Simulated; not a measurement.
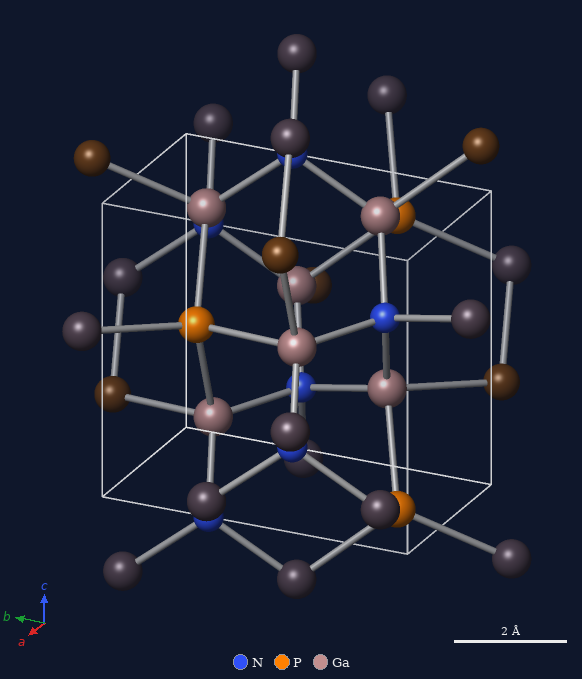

This ball-and-stick model is shown from a general direction. Lines trace the edges of the conventional unit cell. Bonded atoms from the next cells complete the picture, in fainter colours.

Ga2PN, space group Pmc2_1 (No. 26), a = 3.51 Å, b = 6.09 Å, c = 5.76 Å, α = 90.00°, β = 90.00°, γ = 90.00°.

Computational set-up: unnamed code, difference of finished runs, DFT, HSE06, plane waves, PAW, a kinetic-energy cutoff of 420 eV.

### Is it conducting or gapped at this level?

A semiconductor at this level, with a gap of 1.07 eV.

The structure was taken from a structure type filled with these elements by a generator (whether the compound takes this form wasn't checked). Earlier steps of the study may have refined or changed the cell and positions. A calculation with the program used it as input.
